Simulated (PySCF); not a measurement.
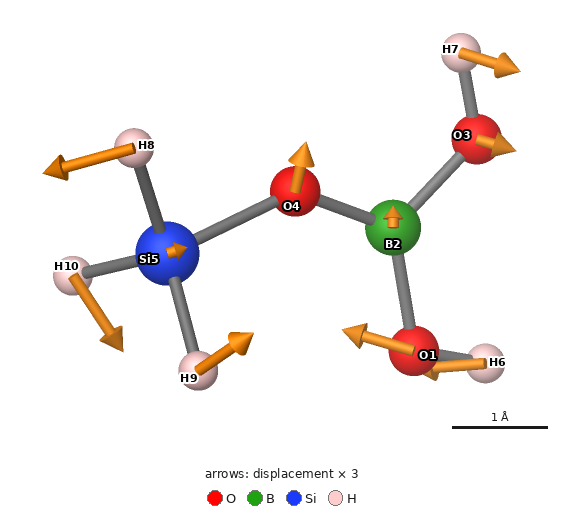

This is a relaxation of BSiH$_{5}$O$_{3}$. The starting structure is drawn; orange arrows show the displacements, magnified 3 times. The two geometries are superimposed by the best rigid fit.

The picture is a ball-and-stick view, seen at a tilt.

The start comes from GFN2-xTB. Its atoms were then displaced at random by about 0.01 Å.

Theory: PySCF 2.14.0, density-fitted response routines, PBE0-D3(BJ)/def2-SVP geometry optimisation, gas phase. 

### What did the optimiser do to the structure, and how much energy did it gain?

The energy falls by 22.8 kJ/mol in 12 geometry steps. H8 moves most after the best rigid fit: 0.35 Å. Largest moves by element: H 0.35 Å, O 0.27 Å, B 0.08 Å, Si 0.07 Å. Among the contacts that change: Si5–H10 1.443 → 1.491 Å, O1–H6 0.918 → 0.962 Å, B2–O4 1.327 → 1.366 Å, O4–Si5 1.655 → 1.674 Å. Among the angles between lasting bonds that change: B2–O4–Si5 139.2° → 129.0°, O4–Si5–H8 99.0° → 106.3°, B2–O3–H7 116.7° → 111.2°. The run took 31 s on 1 thread of Arm Neoverse V2, with other jobs on the host.
